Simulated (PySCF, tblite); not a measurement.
**C₇H₁₄Ge: infrared bands, NMR shifts and electronic excitations in gas and solvents**

Aim: compute the infrared bands, NMR shifts and electronic excitations of C₇H₁₄Ge (`C[CH](C)[GeH]1[CH2]C=C[CH2]1`), and see what a dielectric continuum does where one was used.

Computed with tblite 0.8.0 and PySCF 2.14.0, with density-fitted response routines of our own, on a single molecule, in the gas phase or a continuum. Atoms are numbered from 0 throughout.

### Step 1. The starting structure

22 atoms, charge 0, multiplicity 1; geometry from: force field or distance geometry start.

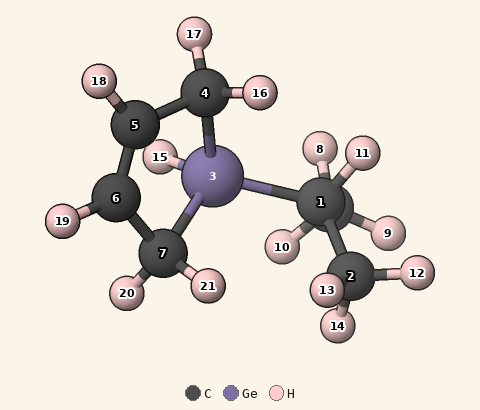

As it starts; carbon dark grey, germanium purple, hydrogen pink, atoms numbered.

### Step 2. Optimising the geometry with GFN2-xTB

The job: settings as JSON, then the geometry in Å.

```
{"job": {"kind": "relax", "xc": "GFN2-xTB", "basis": "xTB"}, "charge": 0, "multiplicity": 1}
C     -2.358000    -1.202000    -0.543200
C     -1.461500    -0.292800     0.256900
C     -1.935800     1.105100     0.095800
Ge     0.373100    -0.589100    -0.260100
C      1.578600    -0.711100     1.289500
C      2.733500    -0.022400     0.682100
C      2.598300     0.775300    -0.301900
C      1.276800     1.042300    -0.876200
H     -2.185200    -2.284000    -0.283200
H     -3.439500    -0.931500    -0.409800
H     -2.100900    -1.104000    -1.611600
H     -1.616200    -0.548300     1.357000
H     -2.762100     1.322300     0.836800
H     -1.178500     1.886300     0.274700
H     -2.362800     1.195700    -0.941400
H      0.593000    -1.756800    -1.207700
H      1.144300    -0.149200     2.157900
H      1.778600    -1.773200     1.545200
H      3.761500    -0.224000     1.140600
H      3.496200     1.304500    -0.753100
H      1.261200     1.021400    -1.982600
H      0.795100     1.954800    -0.466400
```

Launch:

```console
$ OMP_NUM_THREADS=1 python probes_run.py task.json out
```

One launch serves the whole session: the jobs run in the order shown.

The log of the run:

```text
step      E/eV     max force
  0    -652.27523    4.908
  1    -652.59947    3.635
  2    -652.76072    0.660
  3    -652.80684    0.594
  4    -652.86233    0.868
  5    -652.90362    0.526
  6    -652.93280    0.381
  7    -652.95776    0.306
  8    -652.97859    0.352
  9    -652.99667    0.387
 10    -653.01068    0.266
 11    -653.02103    0.227
 12    -653.02909    0.198
 13    -653.03711    0.237
 14    -653.04545    0.218
 15    -653.05207    0.204
 16    -653.05615    0.152
 17    -653.05906    0.133
 18    -653.06219    0.127
 19    -653.06605    0.208
 20    -653.06995    0.207
 21    -653.07304    0.148
 22    -653.07559    0.144
 23    -653.07859    0.168
 24    -653.08306    0.288
 25    -653.08881    0.317
 26    -653.09398    0.199
 27    -653.09776    0.141
 28    -653.10097    0.167
 29    -653.10440    0.210
 30    -653.10778    0.177
 31    -653.11059    0.097
 32    -653.11263    0.125
 33    -653.11434    0.164
 34    -653.11614    0.169
 35    -653.11817    0.095
 36    -653.11963    0.071
 37    -653.12036    0.071
 38    -653.12111    0.067
 39    -653.12178    0.077
 40    -653.12257    0.094
 41    -653.12344    0.085
 42    -653.12443    0.095
 43    -653.12549    0.073
 44    -653.12653    0.081
 45    -653.12743    0.067
 46    -653.12810    0.054
 47    -653.12850    0.038
 48    -653.12876    0.046
 49    -653.12899    0.039
 50    -653.12921    0.036
 51    -653.12933    0.021
 52    -653.12943    0.022
 53    -653.12954    0.033
 54    -653.12969    0.042
 55    -653.12985    0.034
 56    -653.13001    0.032
 57    -653.13018    0.034
 58    -653.13041    0.053
 59    -653.13076    0.076
 60    -653.13123    0.078
 61    -653.13168    0.054
 62    -653.13206    0.042
 63    -653.13244    0.052
 64    -653.13295    0.070
 65    -653.13360    0.069
 66    -653.13426    0.051
 67    -653.13485    0.052
 68    -653.13546    0.073
 69    -653.13616    0.083
 70    -653.13689    0.070
 71    -653.13754    0.056
 72    -653.13808    0.063
 73    -653.13855    0.066
 74    -653.13897    0.053
 75    -653.13929    0.039
 76    -653.13955    0.037
 77    -653.13979    0.044
 78    -653.14003    0.041
 79    -653.14025    0.040
 80    -653.14050    0.040
 81    -653.14077    0.040
 82    -653.14106    0.036
 83    -653.14123    0.031
 84    -653.14152    0.039
 85    -653.14187    0.051
 86    -653.14243    0.072
 87    -653.14314    0.071
 88    -653.14401    0.063
 89    -653.14507    0.070
 90    -653.14631    0.113
 91    -653.14617    0.154
 92    -653.14807    0.122
 93    -653.14874    0.054
 94    -653.14926    0.038
 95    -653.14994    0.056
 96    -653.15038    0.063
 97    -653.15105    0.051
 98    -653.15148    0.040
 99    -653.15188    0.041
100    -653.15225    0.050
101    -653.15252    0.047
102    -653.15279    0.037
103    -653.15303    0.036
104    -653.15336    0.039
105    -653.15358    0.036
106    -653.15387    0.037
107    -653.15412    0.038
108    -653.15440    0.035
109    -653.15463    0.033
110    -653.15478    0.027
111    -653.15490    0.024
112    -653.15504    0.031
113    -653.15518    0.033
114    -653.15532    0.029
115    -653.15544    0.021
116    -653.15553    0.023
117    -653.15567    0.027
118    -653.15578    0.025
119    -653.15589    0.023
120    -653.15604    0.029
121    -653.15625    0.042
122    -653.15650    0.043
123    -653.15664    0.039
124    -653.15686    0.022
125    -653.15698    0.020
126    -653.15716    0.029
127    -653.15723    0.021
128    -653.15730    0.020
129    -653.15734    0.016
130    -653.15740    0.018
131    -653.15748    0.024
132    -653.15755    0.026
133    -653.15760    0.024
134    -653.15765    0.015
135    -653.15772    0.022
136    -653.15783    0.035
137    -653.15801    0.045
138    -653.15823    0.043
139    -653.15850    0.032
140    -653.15885    0.038
141    -653.15923    0.043
142    -653.15957    0.042
143    -653.15984    0.031
144    -653.16010    0.033
145    -653.16043    0.040
146    -653.16085    0.049
147    -653.16135    0.054
148    -653.16182    0.053
149    -653.16222    0.058
150    -653.16273    0.058
151    -653.16348    0.047
152    -653.16409    0.053
153    -653.16478    0.069
154    -653.16567    0.082
155    -653.16683    0.066
156    -653.16746    0.051
157    -653.16795    0.040
158    -653.16824    0.041
159    -653.16846    0.046
160    -653.16869    0.028
161    -653.16894    0.029
162    -653.16911    0.039
163    -653.16936    0.041
164    -653.16971    0.039
165    -653.17024    0.049
166    -653.17069    0.045
167    -653.17122    0.052
168    -653.17176    0.052
169    -653.17239    0.051
170    -653.17307    0.059
171    -653.17371    0.062
172    -653.17383    0.086
173    -653.17495    0.047
174    -653.17550    0.047
175    -653.17636    0.057
176    -653.17675    0.057
177    -653.17739    0.049
178    -653.17850    0.076
179    -653.17971    0.109
180    -653.18105    0.082
181    -653.18217    0.069
182    -653.18318    0.073
183    -653.18399    0.063
184    -653.18463    0.050
185    -653.18499    0.048
186    -653.18533    0.034
187    -653.18554    0.030
188    -653.18575    0.024
189    -653.18593    0.026
190    -653.18613    0.039
191    -653.18630    0.049
192    -653.18646    0.041
193    -653.18659    0.025
194    -653.18671    0.023
195    -653.18684    0.033
196    -653.18696    0.029
197    -653.18704    0.021
198    -653.18710    0.017
199    -653.18715    0.026
200    -653.18720    0.025
201    -653.18724    0.014
202    -653.18728    0.013
203    -653.18731    0.013
204    -653.18734    0.018
205    -653.18738    0.016
206    -653.18742    0.014
207    -653.18747    0.013
208    -653.18751    0.012
209    -653.18755    0.013
210    -653.18758    0.012
211    -653.18760    0.010
212    -653.18762    0.008
```

Relaxation path: (not every step is listed)

| step | energy from step 0 (eV) | largest force (eV/Å) |
| --- | --- | --- |
| 0 | 0.0000 | 4.9077 |
| 1 | -0.3242 | 3.6352 |
| 2 | -0.4855 | 0.6600 |
| 3 | -0.5316 | 0.5938 |
| 4 | -0.5871 | 0.8681 |
| 5 | -0.6284 | 0.5264 |
| 6 | -0.6576 | 0.3807 |
| 7 | -0.6825 | 0.3059 |
| 8 | -0.7034 | 0.3516 |
| 27 | -0.8225 | 0.1410 |
| 46 | -0.8529 | 0.0542 |
| 65 | -0.8584 | 0.0688 |
| 84 | -0.8663 | 0.0386 |
| 103 | -0.8778 | 0.0359 |
| 122 | -0.8813 | 0.0432 |
| 141 | -0.8840 | 0.0430 |
| 160 | -0.8935 | 0.0285 |
| 179 | -0.9045 | 0.1087 |
| 198 | -0.9119 | 0.0171 |
| 207 | -0.9122 | 0.0130 |
| 208 | -0.9123 | 0.0122 |
| 209 | -0.9123 | 0.0131 |
| 210 | -0.9124 | 0.0121 |
| 211 | -0.9124 | 0.0105 |
| 212 | -0.9124 | 0.0078 |

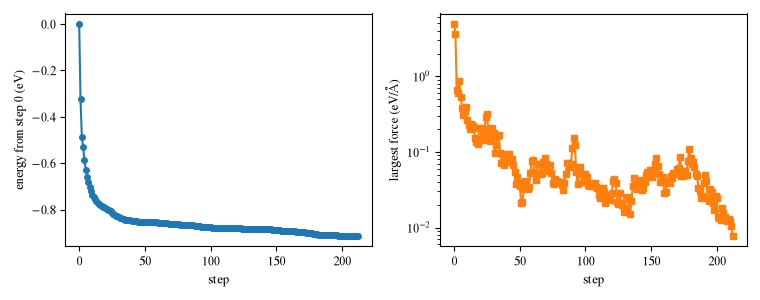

Energy and force, step by step.

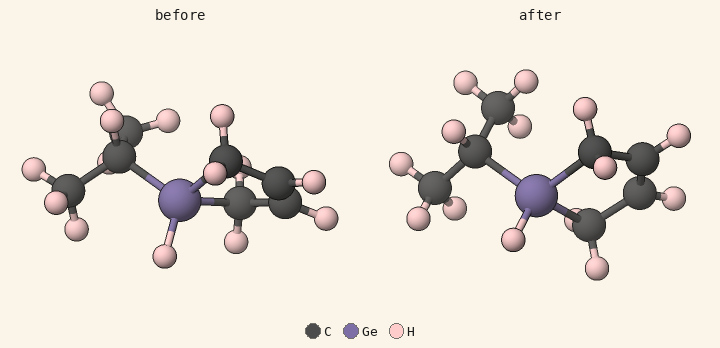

Before and after, at one scale.

Distances of close pairs at the start and the end, largest changes first:

| bond | before (Å) | after (Å) | change (Å) |
| --- | --- | --- | --- |
| C1–Ge3 | 1.929 | 2.015 | +0.086 |
| C5–H18 | 1.144 | 1.082 | -0.062 |
| C6–H19 | 1.136 | 1.082 | -0.054 |
| C5–C6 | 1.274 | 1.322 | +0.049 |
| C1–H11 | 1.140 | 1.094 | -0.046 |
| C2–H12 | 1.131 | 1.089 | -0.041 |
| C0–H8 | 1.126 | 1.089 | -0.037 |
| C1–C2 | 1.485 | 1.521 | +0.037 |

The end geometry stands in the next job.

### Step 3. Vibrational analysis with GFN2-xTB

The job: settings as JSON, then the geometry in Å.

```
{"job": {"kind": "ir", "xc": "GFN2-xTB", "basis": "xTB"}, "charge": 0, "multiplicity": 1}
C     -2.442711    -0.751650    -0.921720
C     -1.543643    -0.518131     0.284281
C     -1.644740     0.918421     0.775161
Ge     0.373937    -0.958806    -0.149883
C      1.679661    -0.570766     1.307777
C      2.460236     0.590067     0.770726
C      2.273217     1.013235    -0.468131
C      1.276650     0.340969    -1.362749
H     -2.369709    -1.783669    -1.260498
H     -3.482888    -0.544516    -0.671630
H     -2.152759    -0.100870    -1.744902
H     -1.863797    -1.186819     1.088346
H     -2.671338     1.164255     1.044653
H     -1.015150     1.074316     1.649759
H     -1.323529     1.609308    -0.002719
H      0.469308    -2.389801    -0.663792
H      1.216363    -0.309937     2.260532
H      2.347166    -1.411328     1.502873
H      3.179470     1.060166     1.427976
H      2.831176     1.847389    -0.872150
H      1.789228    -0.150042    -2.191359
H      0.603441     1.077594    -1.803399
```

The log of the run:

```text
mode    cm-1     km/mol
  1      35.5      0.03
  2      39.7      0.37
  3     102.6      0.34
  4     133.7      0.08
  5     212.2      0.01
  6     230.5      0.23
  7     238.6      1.85
  8     269.5      3.32
  9     350.5      6.45
 10     351.0     13.14
 11     397.2      2.65
 12     516.3      6.78
 13     526.1     17.98
 14     561.0     72.87
 15     599.2     16.36
 16     637.6     54.23
 17     684.8    170.97
 18     754.6      0.35
 19     761.3     41.22
 20     790.3     61.69
 21     906.4      0.00
 22     928.1      3.68
 23     939.4      3.93
 24     966.5      2.48
 25     988.5      0.77
 26    1010.7      9.06
 27    1026.0     13.44
 28    1082.9      0.07
 29    1098.2     12.51
 30    1127.2      9.30
 31    1138.4      2.27
 32    1167.4      3.69
 33    1195.4      0.06
 34    1222.9      4.03
 35    1240.9     10.48
 36    1304.1      0.17
 37    1321.5     11.89
 38    1407.7      3.66
 39    1418.8      1.18
 40    1443.6      2.69
 41    1448.4      5.34
 42    1489.4      0.31
 43    1498.8      2.31
 44    1499.8      3.83
 45    1506.1      4.69
 46    1712.8     21.75
 47    1853.7    528.10
 48    2922.2     45.95
 49    2943.2     76.80
 50    2944.1      5.54
 51    2966.6      1.77
 52    2968.9     64.44
 53    2999.7      4.42
 54    3004.1    119.09
 55    3008.6     12.81
 56    3013.6     58.03
 57    3018.0     45.58
 58    3018.6     21.43
 59    3043.4     28.88
 60    3059.2    125.17
```

The strongest bands and the atoms that carry them (share of the mass-weighted mode):

| cm⁻¹ | km/mol | atoms |
| --- | --- | --- |
| 561 | 72.9 | H15 75 % |
| 685 | 171.0 | H15 29 %, H18 18 %, H19 18 % |
| 790 | 61.7 | H18 16 %, H19 16 %, H20 11 %, H17 11 % |
| 1854 | 528.1 | H15 99 % |
| 2943 | 76.8 | H20 38 %, H21 30 %, H16 12 %, H17 11 % |
| 2969 | 64.4 | H21 33 %, H20 25 %, H16 20 %, H17 17 % |
| 3004 | 119.1 | H12 52 %, H9 26 % |
| 3059 | 125.2 | H18 47 %, H19 45 % |

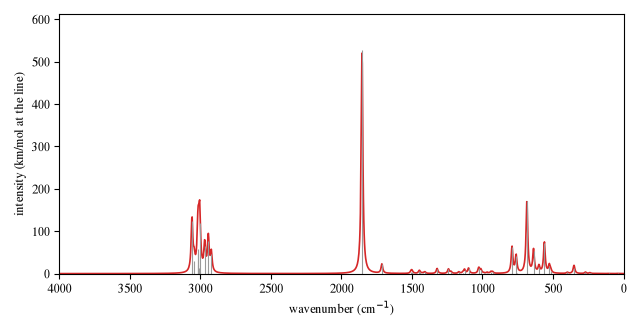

The infrared spectrum from these modes, unscaled. Lines are broadened to a width of 14 cm⁻¹ (Lorentzian).

### Step 4. Optimising the geometry at PBE0-D3(BJ)/def2-SVP

The job: settings as JSON, then the geometry in Å.

```
{"job": {"xc": "PBE0", "basis": "def2-SVP", "d3": "d3bj", "grid": 1, "shake": 0.01, "kind": "geom"}, "charge": 0, "multiplicity": 1}
C     -2.422300    -0.777210    -0.917540
C     -1.549320    -0.522660     0.282130
C     -1.664940     0.916100     0.766510
Ge     0.407170    -0.956550    -0.153410
C      1.676850    -0.577450     1.297230
C      2.456330     0.594890     0.768340
C      2.282790     1.011240    -0.467890
C      1.292110     0.346420    -1.367800
H     -2.371540    -1.778260    -1.241150
H     -3.485580    -0.546950    -0.661610
H     -2.161620    -0.103790    -1.736080
H     -1.857990    -1.185900     1.095050
H     -2.699620     1.174470     1.035060
H     -1.031840     1.077080     1.656760
H     -1.327980     1.598540    -0.002460
H      0.468780    -2.375750    -0.656320
H      1.218300    -0.298820     2.258480
H      2.337910    -1.405490     1.508700
H      3.177320     1.052340     1.430270
H      2.806240     1.854290    -0.867240
H      1.772840    -0.149430    -2.201000
H      0.611010     1.057250    -1.812540
```

The log of the run:

```text
step   0  E = -2351.12051145  max force = 0.032616
step   1  E = -2351.12859608  max force = 0.008556
step   2  E = -2351.12894905  max force = 0.001756
step   3  E = -2351.12898649  max force = 0.000824
step   4  E = -2351.12899155  max force = 0.001119
step   5  E = -2351.12900291  max force = 0.000459
step   6  E = -2351.12900757  max force = 0.000211
optimisation converged
```

It took 3.3 min on 1 thread of Arm Neoverse V1, shared host; peak memory 0.92 GiB.

Step by step:

| step | energy from step 0 (eV) | largest force component (eV/Å) |
| --- | --- | --- |
| 0 | 0.0000 | 1.6772 |
| 1 | -0.2200 | 0.4400 |
| 2 | -0.2296 | 0.0903 |
| 3 | -0.2306 | 0.0424 |
| 4 | -0.2308 | 0.0575 |
| 5 | -0.2311 | 0.0236 |
| 6 | -0.2312 | 0.0109 |

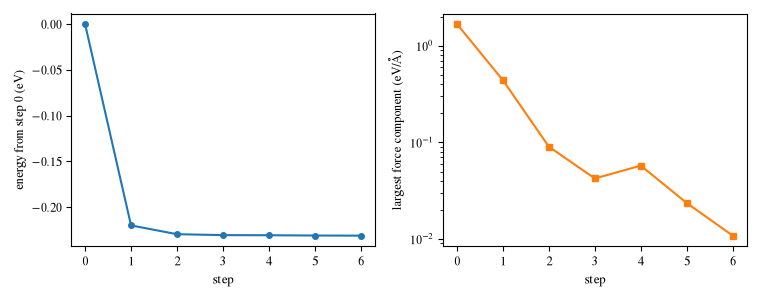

Energy and largest force along the relaxation.

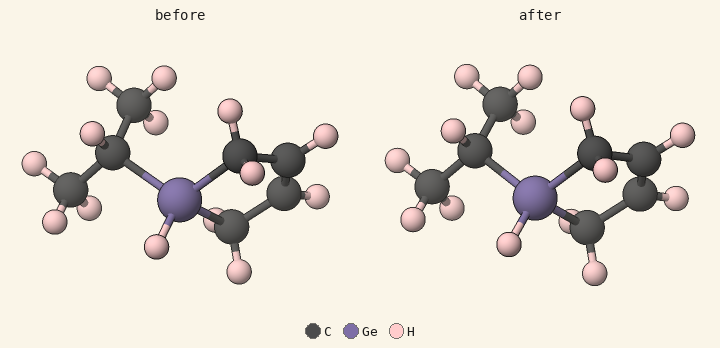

Before and after, at one scale.

Distances of close pairs at the start and the end, largest changes first:

| bond | before (Å) | after (Å) | change (Å) |
| --- | --- | --- | --- |
| C1–Ge3 | 2.051 | 1.971 | -0.080 |
| C0–H8 | 1.053 | 1.102 | +0.048 |
| Ge3–H15 | 1.507 | 1.546 | +0.039 |
| C6–H19 | 1.070 | 1.097 | +0.027 |
| C5–C6 | 1.316 | 1.342 | +0.026 |
| C4–H17 | 1.080 | 1.103 | +0.023 |
| C7–H21 | 1.080 | 1.103 | +0.023 |
| C7–H20 | 1.082 | 1.103 | +0.021 |

The end geometry stands in the next job.

| at the end point | value |
| --- | --- |
| point group (found at 0.08 Å tolerance) | C1 |
| rotational constants (GHz, main isotopes) | 2.418, 1.080, 1.046 |
| dipole moment (D) | 0.48 |

### Step 5. NMR shieldings: PBE0/pcSseg-1

The job: settings as JSON, then the geometry in Å.

```
{"job": {"kind": "nmr", "xc": "PBE0", "basis": "pcSseg-1"}, "charge": 0, "multiplicity": 1}
C     -2.419325    -0.639129    -0.937282
C     -1.506825    -0.430869     0.266919
C     -1.523042     1.014509     0.753654
Ge     0.334964    -1.007325    -0.131734
C      1.590400    -0.637741     1.346518
C      2.409519     0.499341     0.800958
C      2.251451     0.903582    -0.469167
C      1.253161     0.228159    -1.368481
H     -2.429664    -1.687891    -1.274172
H     -3.459901    -0.355093    -0.703703
H     -2.101033    -0.019963    -1.792893
H     -1.850055    -1.085616     1.088224
H     -2.546153     1.334653     1.015265
H     -0.892333     1.162346     1.643973
H     -1.156337     1.704699    -0.024242
H      0.336910    -2.478233    -0.606075
H      1.076366    -0.364584     2.283476
H      2.220314    -1.512389     1.582898
H      3.145639     0.991883     1.447441
H      2.858610     1.727317    -0.863172
H      1.749813    -0.306225    -2.196151
H      0.564943     0.952053    -1.837052
```

With the program's defaults for keys left out, this is: GIAO PBE0/pcSseg-1 NMR shielding, non-relativistic, gas phase.

The log of the run:

```text
coarse grid: 78288 points
cycle   1  E = -2351.2068852467  dE = -1.733e-03  |g| = 9.571e-01  |ddm| = 4.175e+00
cycle   2  E = -2351.1613488188  dE =  4.554e-02  |g| = 1.021e+00  |ddm| = 1.178e+00
cycle   3  E = -2351.3073512664  dE = -1.460e-01  |g| = 9.096e-02  |ddm| = 7.462e-01
cycle   4  E = -2351.3090197029  dE = -1.668e-03  |g| = 2.747e-02  |ddm| = 1.064e-01
cycle   5  E = -2351.3091902591  dE = -1.706e-04  |g| = 6.876e-03  |ddm| = 2.905e-02
cycle   6  E = -2351.3092000567  dE = -9.798e-06  |g| = 2.558e-03  |ddm| = 8.322e-03
final grid: 166704 points
cycle   7  E = -2351.3091367265  dE =  3.448e-06  |g| = 4.500e-03  |ddm| = 6.780e-03
cycle   8  E = -2351.3091236105  dE =  1.312e-05  |g| = 8.372e-03  |ddm| = 1.100e-02
cycle   9  E = -2351.3091420534  dE = -1.844e-05  |g| = 2.858e-04  |ddm| = 7.160e-03
cycle  10  E = -2351.3091420765  dE = -2.311e-08  |g| = 6.336e-05  |ddm| = 3.662e-04
cycle  11  E = -2351.3091420772  dE = -7.230e-10  |g| = 4.928e-06  |ddm| = 5.286e-05
converged SCF energy = -2351.3091420772

GIAO shielding tensors (ppm)
atom      isotropic    diamagn.    paramagn.     s11        s22        s33       span
  0 C      164.003     246.147     -82.144    148.278    157.374    186.357     38.079
  1 C      167.383     249.602     -82.219    165.549    165.767    170.834      5.285
  2 C      166.380     248.319     -81.939    153.312    159.557    186.271     32.960
  3 Ge    1353.657    2756.321   -1402.664   1249.608   1392.648   1418.716    169.108
  4 C      167.510     253.091     -85.581    155.915    158.568    188.046     32.131
  5 C       43.273     254.880    -211.607    -66.563     58.323    138.058    204.620
  6 C       42.989     254.588    -211.599    -66.558     57.214    138.311    204.869
  7 C      171.062     251.856     -80.794    156.236    162.428    194.524     38.288
  8 H       30.015      29.324       0.691     24.761     28.056     37.229     12.468
  9 H       30.089      28.369       1.720     25.436     26.960     37.871     12.435
 10 H       30.420      30.256       0.164     25.589     29.914     35.757     10.168
 11 H       30.277      32.525      -2.248     26.427     27.779     36.626     10.199
 12 H       30.202      29.782       0.420     25.435     27.115     38.057     12.622
 13 H       30.221      31.791      -1.569     24.167     30.119     36.378     12.211
 14 H       30.615      31.932      -1.316     25.790     30.561     35.495      9.705
 15 H       26.757      30.570      -3.813     20.382     21.542     38.349     17.967
 16 H       29.805      32.056      -2.251     24.875     28.151     36.389     11.514
 17 H       29.580      30.048      -0.468     24.278     26.408     38.054     13.776
 18 H       25.161      29.079      -3.918     22.390     25.902     27.191      4.801
 19 H       25.153      29.185      -4.032     22.356     26.079     27.024      4.669
 20 H       29.713      30.096      -0.384     24.350     26.555     38.233     13.882
 21 H       29.741      32.054      -2.313     24.435     28.804     35.985     11.551
```

Wall time 59 s (1 thread of Arm Neoverse V1, shared host); peak memory 1.1 GiB.

The references, computed at this level on geometries of the same kind, shield at (ppm): ¹H TMS 31.27, ¹³C TMS 184.4, ⁷³Ge GeMe4 1330. Their shielding less the atom's gives the shift. The references are single molecules in the gas phase. Atoms listed in one row are averaged.

| atoms | environment | σ (ppm) | δ (ppm) |
| --- | --- | --- | --- |
| C5, C6 | alkene CH | 43.1 | 141.3 |
| C0, C2 | methyl carbon | 165.2 | 19.2 |
| C1 | sp3 CH bonded to Ge | 167.4 | 17.0 |
| C4, C7 | allylic sp3 CH2 bonded to Ge | 169.3 | 15.1 |
| H18, H19 | hydrogen on an alkene CH | 25.16 | 6.11 |
| H15 | hydrogen on a germanium bonded to 3 C, in a 5-membered ring | 26.76 | 4.51 |
| H17, H20 | hydrogen on an allylic sp3 CH2 bonded to Ge | 29.65 | 1.62 |
| H16, H21 | hydrogen on an allylic sp3 CH2 bonded to Ge | 29.77 | 1.49 |
| H8, H9, H10, H12, H13, H14 | hydrogen on a methyl carbon | 30.26 | 1.01 |
| H11 | hydrogen on an sp3 CH bonded to Ge | 30.28 | 0.99 |
| Ge3 | germanium bonded to 3 C, H, in a 5-membered ring | 1354 | -23 |

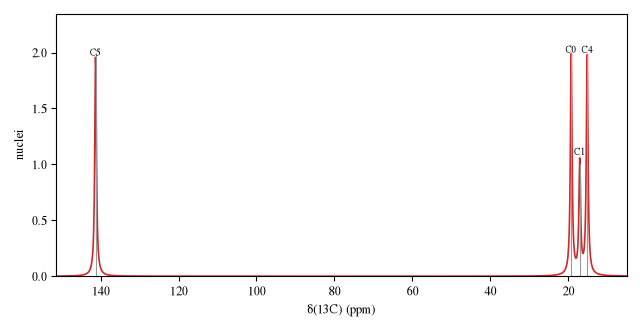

¹³C lines at the computed shifts, without couplings. Lines are broadened to a width of 0.50 ppm (Lorentzian).

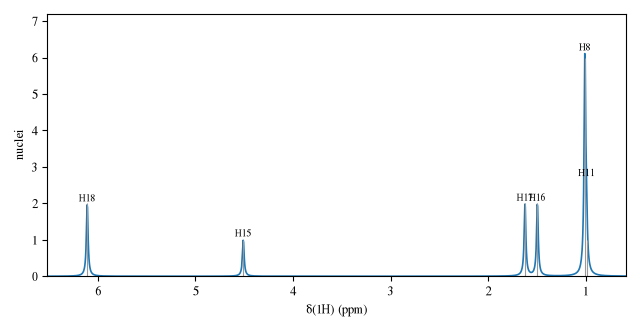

¹H lines at the computed shifts, without couplings. Lines are broadened to a width of 0.02 ppm (Lorentzian).

Charges from the same density, by scheme (e):

| atoms | Mulliken | IAO | Hirshfeld | ESP fit |
| --- | --- | --- | --- | --- |
| C0, C2 | -0.23 | -0.40 | -0.12 | -0.63 |
| C1 | -0.59 | -0.32 | -0.10 | 0.40 |
| Ge3 | 0.64 | 0.76 | 0.37 | 0.09 |
| C4, C7 | -0.45 | -0.51 | -0.16 | -0.07 |
| C5, C6 | -0.15 | -0.15 | -0.06 | -0.19 |

Hirshfeld charges:

C0 -0.12; C1 -0.10; C2 -0.12; Ge3 0.37; C4 -0.16; C5 -0.06; C6 -0.06; C7 -0.16; H8 0.04; H9 0.04; H10 0.04; H11 0.03; H12 0.04; H13 0.04; H14 0.03; H15 -0.08; H16 0.03; H17 0.04; H18 0.04; H19 0.04; H20 0.04; H21 0.03

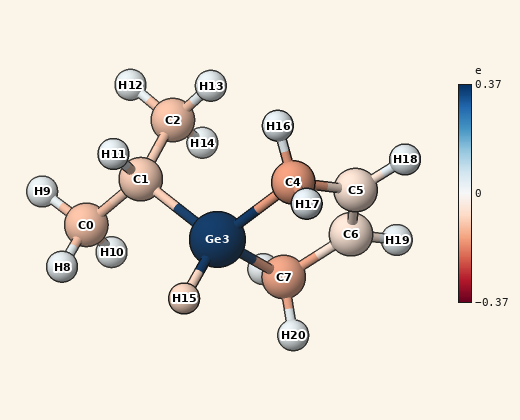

Hirshfeld charges, as colours on the atoms.

Mayer bond orders: C0–C1 1.02, C1–C2 1.01, C1–Ge3 0.91, Ge3–C4 0.95, C4–C5 1.00, C5–C6 1.91, C6–C7 1.00, C7–Ge3 0.94.

Ring of atoms Ge3, C4, C5, C6, C7: NICS(0) -3.3, NICS(1) -3.6, NICS(1)zz -3.2 ppm (means of both faces).

(Part 1 of 2 ends here.)
